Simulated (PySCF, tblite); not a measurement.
**C₆H₁₂BP: geometry, infrared bands and NMR shifts**

Aim: predict the infrared bands and NMR shifts of C₆H₁₂BP (`CC#CP(C)B(C)C`).

Computed with tblite 0.8.0 and PySCF 2.14.0, with density-fitted response routines of our own, on a single molecule in the gas phase. Atoms count from 0, in the outputs and in this text.

## (1) Starting geometry

20 atoms, charge 0, multiplicity 1; geometry from: force field or distance geometry start.

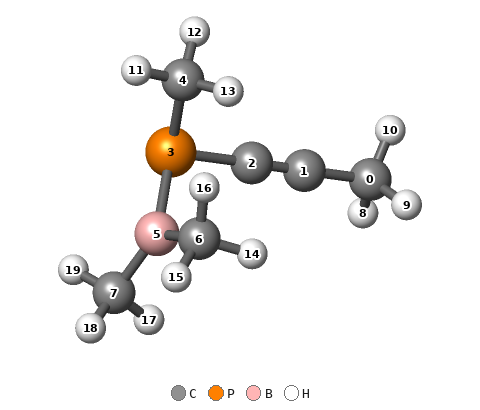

The starting geometry (carbon grey, phosphorus orange, boron pink, hydrogen white), atoms numbered; sticks join atoms by distance.

## (2) Optimising the geometry with GFN2-xTB

The job: settings as JSON, then the geometry in Å.

```
{"job": {"kind": "relax", "xc": "GFN2-xTB", "basis": "xTB"}, "charge": 0, "multiplicity": 1}
C      3.595800    -1.415300    -0.209700
C      2.316700    -0.737100    -0.546600
C      1.296400    -0.185400    -0.818400
P     -0.274000     0.646300    -1.236800
C     -0.081700     2.422200    -0.758500
B     -1.640700    -0.108800    -0.085500
C     -1.676900     0.423900     1.407200
C     -2.461400    -1.311100    -0.635900
H      3.644400    -2.419200    -0.695300
H      3.620900    -1.556200     0.887900
H      4.468200    -0.849200    -0.574500
H     -1.011600     3.008800    -0.946500
H      0.746600     2.892200    -1.349400
H      0.224800     2.452600     0.301900
H     -0.849800    -0.104800     1.939600
H     -2.658400     0.198900     1.883700
H     -1.428800     1.506600     1.460300
H     -1.797800    -2.215200    -0.542100
H     -3.443000    -1.463100    -0.162000
H     -2.594800    -1.175400    -1.732300
```

The run is started by

```sh
OMP_NUM_THREADS=1 python probes_run.py task.json out
```

The driver reads the jobs from task.json and runs them one after another.

Log:

```text
step      E/eV     max force
  0    -614.99762    2.970
  1    -615.05756    5.770
  2    -615.29984    1.130
  3    -615.38039    1.051
  4    -615.43837    0.989
  5    -615.46478    0.317
  6    -615.47815    0.260
  7    -615.49378    0.399
  8    -615.50717    0.386
  9    -615.51963    0.288
 10    -615.52796    0.199
 11    -615.53306    0.216
 12    -615.53677    0.200
 13    -615.54044    0.202
 14    -615.54352    0.132
 15    -615.54588    0.124
 16    -615.54800    0.114
 17    -615.55039    0.152
 18    -615.55286    0.122
 19    -615.55488    0.099
 20    -615.55624    0.101
 21    -615.55727    0.087
 22    -615.55832    0.075
 23    -615.55966    0.090
 24    -615.56152    0.133
 25    -615.56408    0.169
 26    -615.56716    0.197
 27    -615.57019    0.164
 28    -615.57289    0.113
 29    -615.57533    0.144
 30    -615.57763    0.152
 31    -615.58007    0.143
 32    -615.58292    0.136
 33    -615.58621    0.156
 34    -615.58973    0.188
 35    -615.59295    0.167
 36    -615.59505    0.087
 37    -615.59622    0.078
 38    -615.59710    0.084
 39    -615.59787    0.075
 40    -615.59864    0.065
 41    -615.59948    0.076
 42    -615.60041    0.088
 43    -615.60145    0.092
 44    -615.60252    0.074
 45    -615.60352    0.073
 46    -615.60459    0.069
 47    -615.60573    0.079
 48    -615.60683    0.078
 49    -615.60780    0.060
 50    -615.60861    0.071
 51    -615.60925    0.060
 52    -615.60980    0.059
 53    -615.61029    0.055
 54    -615.61075    0.050
 55    -615.61118    0.049
 56    -615.61159    0.057
 57    -615.61208    0.058
 58    -615.61281    0.061
 59    -615.61406    0.101
 60    -615.61618    0.136
 61    -615.61920    0.147
 62    -615.62243    0.138
 63    -615.62519    0.140
 64    -615.62787    0.131
 65    -615.63020    0.154
 66    -615.63336    0.175
 67    -615.63723    0.202
 68    -615.64277    0.153
 69    -615.64577    0.120
 70    -615.64845    0.154
 71    -615.65063    0.221
 72    -615.65244    0.122
 73    -615.65511    0.104
 74    -615.65667    0.129
 75    -615.65826    0.114
 76    -615.65977    0.085
 77    -615.66211    0.096
 78    -615.66520    0.182
 79    -615.66783    0.188
 80    -615.66919    0.151
 81    -615.67092    0.105
 82    -615.67206    0.066
 83    -615.67323    0.076
 84    -615.67402    0.052
 85    -615.67456    0.059
 86    -615.67506    0.065
 87    -615.67580    0.076
 88    -615.67690    0.084
 89    -615.67832    0.065
 90    -615.67907    0.101
 91    -615.68031    0.074
 92    -615.68111    0.064
 93    -615.68261    0.071
 94    -615.68359    0.067
 95    -615.68545    0.084
 96    -615.68719    0.093
 97    -615.68926    0.086
 98    -615.69075    0.088
 99    -615.69192    0.112
100    -615.69302    0.098
101    -615.69449    0.059
102    -615.69527    0.062
103    -615.69637    0.082
104    -615.69751    0.130
105    -615.69907    0.219
106    -615.70072    0.218
107    -615.70329    0.197
108    -615.70812    0.325
109    -615.71335    0.415
110    -615.71859    0.193
111    -615.72157    0.303
112    -615.72746    0.176
113    -615.73220    0.130
114    -615.73866    0.256
115    -615.74187    0.179
116    -615.74493    0.217
117    -615.74713    0.098
118    -615.74808    0.085
119    -615.74903    0.105
120    -615.74986    0.138
121    -615.75075    0.068
122    -615.75156    0.056
123    -615.75242    0.063
124    -615.75297    0.086
125    -615.75346    0.060
126    -615.75404    0.050
127    -615.75466    0.045
128    -615.75500    0.038
129    -615.75524    0.038
130    -615.75542    0.050
131    -615.75560    0.041
132    -615.75571    0.028
133    -615.75577    0.021
134    -615.75581    0.021
135    -615.75585    0.020
136    -615.75588    0.016
137    -615.75592    0.017
138    -615.75597    0.017
139    -615.75602    0.018
140    -615.75606    0.016
141    -615.75610    0.013
142    -615.75613    0.009
```

Along the way: (not every step is listed)

```
step  energy from step 0 (eV)  largest force (eV/Å)
   0                   0.0000                2.9705
   1                  -0.0599                5.7700
   2                  -0.3022                1.1301
   3                  -0.3828                1.0512
   4                  -0.4407                0.9888
   5                  -0.4672                0.3170
   6                  -0.4805                0.2602
   7                  -0.4962                0.3986
   8                  -0.5095                0.3863
  20                  -0.5586                0.1008
  32                  -0.5853                0.1362
  44                  -0.6049                0.0737
  56                  -0.6140                0.0567
  68                  -0.6452                0.1532
  80                  -0.6716                0.1508
  92                  -0.6835                0.0640
 104                  -0.6999                0.1299
 116                  -0.7473                0.2171
 128                  -0.7574                0.0375
 137                  -0.7583                0.0166
 138                  -0.7584                0.0165
 139                  -0.7584                0.0177
 140                  -0.7584                0.0158
 141                  -0.7585                0.0132
 142                  -0.7585                0.0091
```

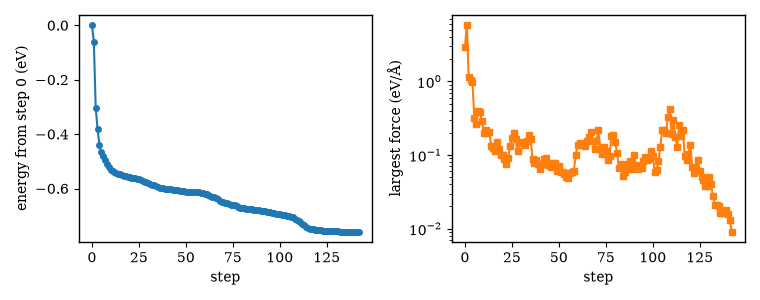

Energy and largest force along the relaxation.

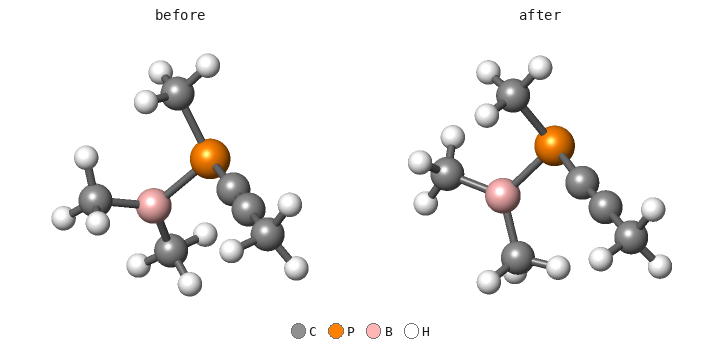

The geometry before (left) and after (right).

Distances of close pairs at the start and the end, largest changes first:

```
  bond  before (Å)  after (Å)  change (Å)
 C2–P3       1.826      1.760      -0.066
 P3–B5       1.940      1.890      -0.050
 C0–C1       1.486      1.447      -0.039
C7–H17       1.125      1.088      -0.037
C4–H12       1.121      1.088      -0.033
C4–H11       1.115      1.088      -0.028
 C0–H8       1.116      1.090      -0.026
C6–H15       1.114      1.088      -0.026
```

The next job starts from the end point, and lists it.

## (3) Infrared spectrum with GFN2-xTB

The job: settings as JSON, then the geometry in Å.

```
{"job": {"kind": "ir", "xc": "GFN2-xTB", "basis": "xTB"}, "charge": 0, "multiplicity": 1}
C      3.338814    -1.690895    -0.687709
C      2.178764    -0.836767    -0.826099
C      1.207326    -0.126624    -0.890080
P     -0.201920     0.892836    -1.156555
C      0.308681     2.386005    -0.164318
B     -1.490045     0.041137    -0.067489
C     -2.564410     0.910120     0.696869
C     -1.584921    -1.531912    -0.050550
H      3.212984    -2.585628    -1.297998
H      3.470203    -1.990148     0.352813
H      4.233216    -1.163037    -1.018959
H     -0.527184     3.080296    -0.111061
H      1.140927     2.877859    -0.664104
H      0.614299     2.106118     0.842184
H     -2.112985     1.384110     1.570304
H     -3.418845     0.337299     1.052188
H     -2.943990     1.724493     0.079396
H     -0.836113    -2.026339    -0.666704
H     -1.462788    -1.900910     0.968298
H     -2.567163    -1.877334    -0.373160
```

Log:

```text
mode    cm-1     km/mol
  1     -43.0      1.34
  2     -23.8      0.06
  3      46.4      0.10
  4      63.0      0.93
  5      83.1      2.94
  6     108.5      1.35
  7     141.2      2.68
  8     158.3      0.61
  9     206.6      1.01
 10     251.3      2.36
 11     257.2      1.05
 12     275.3      1.50
 13     295.8      0.67
 14     337.9      4.36
 15     362.1      1.58
 16     507.4     10.51
 17     580.8      4.33
 18     719.4     29.15
 19     726.8      2.22
 20     819.2     18.64
 21     858.2     85.38
 22     865.1      4.51
 23     882.1     19.06
 24     891.7     45.03
 25    1017.6      5.59
 26    1023.5      8.03
 27    1070.4    214.50
 28    1097.1      9.06
 29    1132.1    100.04
 30    1316.5      3.27
 31    1385.5     35.11
 32    1387.1      0.39
 33    1391.7     12.04
 34    1451.2      2.72
 35    1456.7      5.16
 36    1458.1      4.56
 37    1462.9      3.25
 38    1483.9      1.03
 39    1485.6      1.12
 40    1490.7      0.80
 41    1495.2      2.74
 42    2319.4     34.67
 43    2982.7     17.11
 44    2989.9     22.36
 45    2991.8     40.43
 46    2996.1     22.28
 47    2998.7     11.70
 48    3003.8     43.38
 49    3003.9     11.83
 50    3007.9     35.28
 51    3014.9      6.20
 52    3019.3     19.50
 53    3024.3     38.63
 54    3026.4     29.94
```

The strongest bands and the atoms that carry them (share of the mass-weighted mode):

```
cm⁻¹  km/mol                         atoms
 858    85.4   B5 20 %, H16 15 %, H19 15 %
 892    45.0   H12 39 %, H11 22 %, C4 15 %
1070   214.5             B5 49 %, H15 13 %
1132   100.0              B5 67 %, C7 11 %
2992    40.4            H18 44 %, H19 43 %
3004    43.4    H10 47 %, H8 32 %, H9 13 %
3008    35.3  H19 38 %, H18 37 %, H16 11 %
3024    38.6                      H15 78 %
```

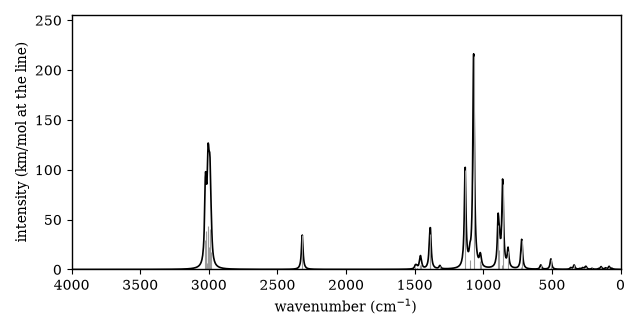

The infrared spectrum from these modes, unscaled. Lines are broadened to a width of 14 cm⁻¹ (Lorentzian).

## (4) Shielding tensors: PBE0/pcSseg-1

Same as in step 3 but for these lines:

```diff
@@ -1,2 +1,2 @@
-{"job": {"kind": "ir", "xc": "GFN2-xTB", "basis": "xTB"}, "charge": 0, "multiplicity": 1}
+{"job": {"kind": "nmr", "xc": "PBE0", "basis": "pcSseg-1"}, "charge": 0, "multiplicity": 1}
 C      3.338814    -1.690895    -0.687709
```

With the program's defaults for keys left out, this is: GIAO PBE0/pcSseg-1 NMR shielding, non-relativistic, gas phase.

Log:

```text
coarse grid: 16672 points
cycle   1  E = -601.3873113013  dE =  7.151e-01  |g| = 5.550e-01  |ddm| = 4.281e+00
cycle   2  E = -601.3767507009  dE =  1.056e-02  |g| = 5.887e-01  |ddm| = 1.206e+00
cycle   3  E = -601.4669554092  dE = -9.020e-02  |g| = 9.934e-02  |ddm| = 6.415e-01
cycle   4  E = -601.4686936454  dE = -1.738e-03  |g| = 5.523e-02  |ddm| = 1.173e-01
cycle   5  E = -601.4694116138  dE = -7.180e-04  |g| = 1.256e-02  |ddm| = 5.205e-02
cycle   6  E = -601.4694574138  dE = -4.580e-05  |g| = 2.237e-03  |ddm| = 1.892e-02
cycle   7  E = -601.4694586148  dE = -1.201e-06  |g| = 6.686e-04  |ddm| = 3.332e-03
final grid: 154848 points
cycle   8  E = -601.5164416110  dE = -4.252e-05  |g| = 9.389e-03  |ddm| = 4.151e-02
cycle   9  E = -601.5164347652  dE =  6.846e-06  |g| = 1.073e-02  |ddm| = 1.619e-02
cycle  10  E = -601.5164637321  dE = -2.897e-05  |g| = 1.354e-03  |ddm| = 9.451e-03
cycle  11  E = -601.5164641764  dE = -4.443e-07  |g| = 4.016e-04  |ddm| = 1.438e-03
cycle  12  E = -601.5164642134  dE = -3.698e-08  |g| = 1.144e-04  |ddm| = 4.566e-04
cycle  13  E = -601.5164642170  dE = -3.560e-09  |g| = 2.150e-05  |ddm| = 1.788e-04
cycle  14  E = -601.5164642171  dE = -1.280e-10  |g| = 5.502e-06  |ddm| = 4.401e-05
converged SCF energy = -601.5164642171

GIAO shielding tensors (ppm)
atom      isotropic    diamagn.    paramagn.     s11        s22        s33       span
  0 C      180.565     254.200     -73.635    172.153    172.991    196.550     24.397
  1 C       77.941     274.754    -196.814    -12.213      3.118    242.918    255.131
  2 C      105.378     271.833    -166.455     15.535     23.695    276.905    261.370
  3 P      418.979     969.800    -550.821    385.175    399.549    472.214     87.039
  4 C      177.000     253.462     -76.462    160.114    184.297    186.589     26.475
  5 B        4.066     190.990    -186.924    -67.704    -40.974    120.877    188.581
  6 C      173.641     253.004     -79.363    152.025    179.933    188.966     36.940
  7 C      169.880     253.468     -83.588    147.948    178.000    183.692     35.744
  8 H       29.551      28.767       0.785     24.537     27.889     36.227     11.690
  9 H       29.566      32.193      -2.628     24.260     28.165     36.273     12.012
 10 H       29.569      27.112       2.457     24.356     27.854     36.497     12.141
 11 H       30.624      31.258      -0.634     25.644     28.587     37.643     11.998
 12 H       30.281      30.177       0.104     25.462     28.203     37.177     11.715
 13 H       30.070      32.961      -2.891     25.913     28.408     35.889      9.977
 14 H       30.958      31.664      -0.706     26.529     30.552     35.792      9.264
 15 H       30.501      30.081       0.421     26.328     29.348     35.828      9.501
 16 H       30.590      30.563       0.027     25.977     30.416     35.376      9.398
 17 H       29.761      34.036      -4.275     25.168     30.050     34.064      8.897
 18 H       30.742      32.241      -1.499     27.187     29.208     35.833      8.646
 19 H       30.783      30.100       0.684     26.613     28.828     36.909     10.296
```

It took 2.2 min on 1 thread, shared host.

Shifts follow as δ = σ(reference) − σ, with reference shieldings (ppm) from runs at the same level and on the same kind of geometry: 1H TMS 31.72, 13C TMS 186.9, 31P H3PO4 318.4, 11B BF3·OEt2 100.1. The references are single molecules in the gas phase, so shifts against H2O, NH3, PH3, H3PO4 or CFCl3 are not on the usual liquid scales and can be off by tens of ppm. Atoms listed in one row are averaged.

```
                       atoms                              environment  σ (ppm)  δ (ppm)  δ scaled to CDCl3
                          C1                            alkyne carbon     77.9    109.0              104.5
                          C2                            alkyne carbon    105.4     81.5               77.7
                      C6, C7                methyl carbon bonded to B    171.8     15.2               12.9
                          C4                methyl carbon bonded to P    177.0      9.9                7.8
                          C0                propargylic methyl carbon    180.6      6.4                4.3
                 H8, H9, H10  hydrogen on a propargylic methyl carbon    29.56     2.16               2.14
               H11, H12, H13  hydrogen on a methyl carbon bonded to P    30.33     1.39               1.42
H14, H15, H16, H17, H18, H19  hydrogen on a methyl carbon bonded to B    30.56     1.16               1.20
                          P3              phosphorus bonded to 2 C, B    419.0   -100.6                  –
                          B5                   boron bonded to 2 C, P      4.1     96.0                  –
```

The scaled column applies a straight-line fit of computed shieldings to shifts measured in CDCl3 (root-mean-square error 0.16 ppm for H, 1.9 ppm for C).

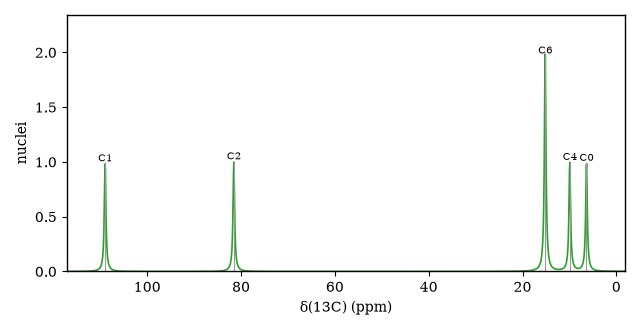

13C lines at the computed shifts, without couplings. Lines are broadened to a width of 0.41 ppm (Lorentzian).

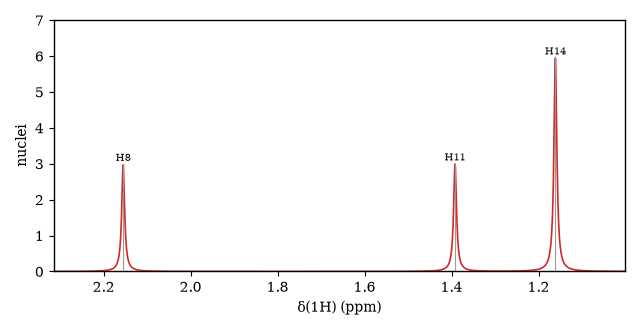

1H lines at the computed shifts, without couplings. Lines are broadened to a width of 0.01 ppm (Lorentzian).

The run also stored atomic charges by several schemes (e):

```
 atoms  Mulliken    IAO  Hirshfeld  ESP fit
    C0     -0.17  -0.44      -0.10    -0.52
    C1     -0.31  -0.04      -0.04     0.06
    C2     -0.24  -0.32      -0.14    -0.11
    P3      0.17   0.46       0.11    -0.30
    C4     -0.46  -0.59      -0.16    -0.16
    B5      0.34   0.13       0.15     0.75
C6, C7     -0.50  -0.57      -0.20    -0.80
```

IAO charges:

C0 -0.44; C1 -0.04; C2 -0.32; P3 0.46; C4 -0.59; B5 0.13; C6 -0.57; C7 -0.57; H8 0.17; H9 0.17; H10 0.17; H11 0.15; H12 0.16; H13 0.15; H14 0.16; H15 0.15; H16 0.16; H17 0.15; H18 0.16; H19 0.16

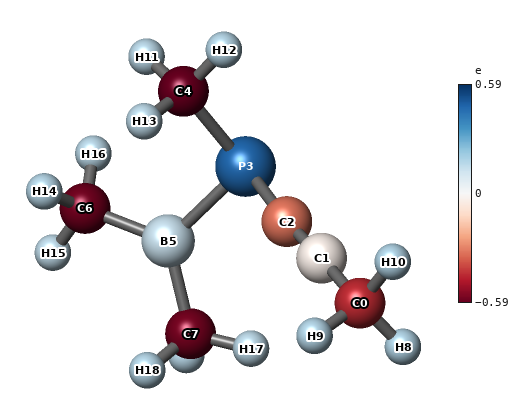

IAO charges, as colours on the atoms.

Mayer bond orders: C0–C1 1.20, C1–C2 2.72, C2–P3 0.92, P3–C4 1.00, P3–B5 1.05, B5–C6 1.04, B5–C7 1.08.

Orbitals, density, ELF and potential are computed afterwards from the orbital file.

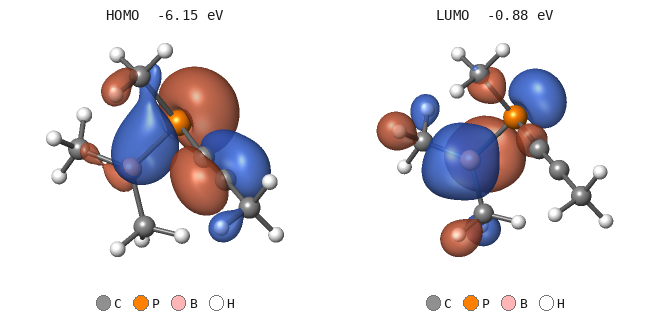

PBE0/pcSseg-1 orbitals near the gap, drawn at the value that encloses 70 % of each; the two colours are the two signs.

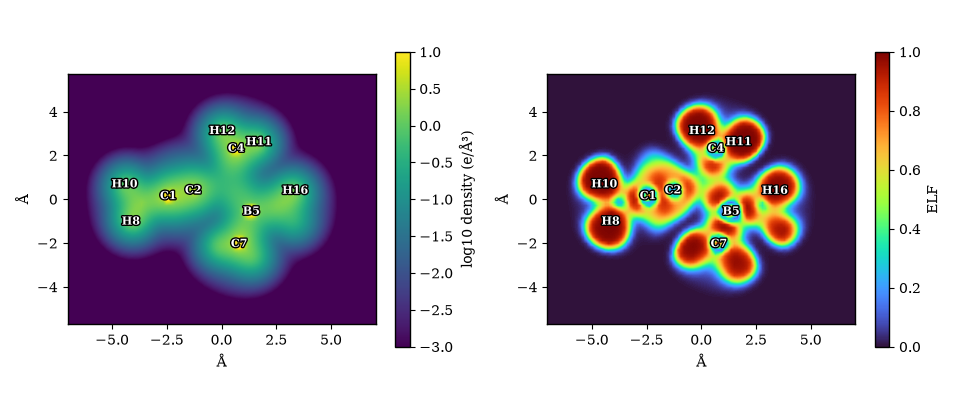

Density (left) and ELF (right) in a plane through or near 10 of the atoms.

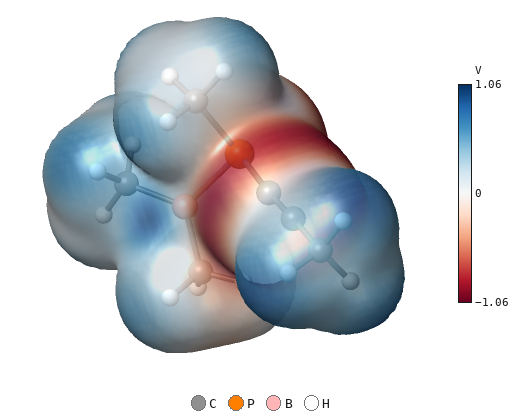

Electrostatic potential on the surface of density 0.002 e/bohr³; red is low, blue high. It runs from -1.06 V near P3 to 0.82 V near H10.

## (5) Results

```
                                                               quantity                            value
                              strongest single infrared mode (GFN2-xTB)            1070 cm⁻¹, 214 km/mol
                                           zero-point energy (GFN2-xTB)                   100.7 kcal/mol
13C shifts against TMS (PBE0/pcSseg-1, means over atoms taken as alike)  109.0, 81.5, 15.2, 9.9, 6.4 ppm
 1H shifts against TMS (PBE0/pcSseg-1, means over atoms taken as alike)             2.16, 1.39, 1.16 ppm
                               31P shifts against H3PO4 (PBE0/pcSseg-1)                       -100.6 ppm
                            11B shifts against BF3·OEt2 (PBE0/pcSseg-1)                         96.0 ppm
                                  surface potential, least and greatest               -1.06 V and 0.82 V
```

**Reading.** The optimisation took 142 steps and gained 0.759 eV; among the close pairs (by a distance rule), C2–P3 changed most, from 1.826 to 1.760 Å. The lowest mode is imaginary (43i cm⁻¹), so the xTB geometry is not a minimum. The strongest single mode, at 1070 cm⁻¹, is spread over many atoms; the largest shares are those of B5, H15. Unscaled tight-binding wavenumbers are off by several per cent, some by more. Its intensities can rank the bands wrongly. At PBE0/pcSseg-1, counted by nearest atom on the grid, the HOMO lies on P3 43 %; C1 21 %, the LUMO on B5 54 %; P3 12 %.
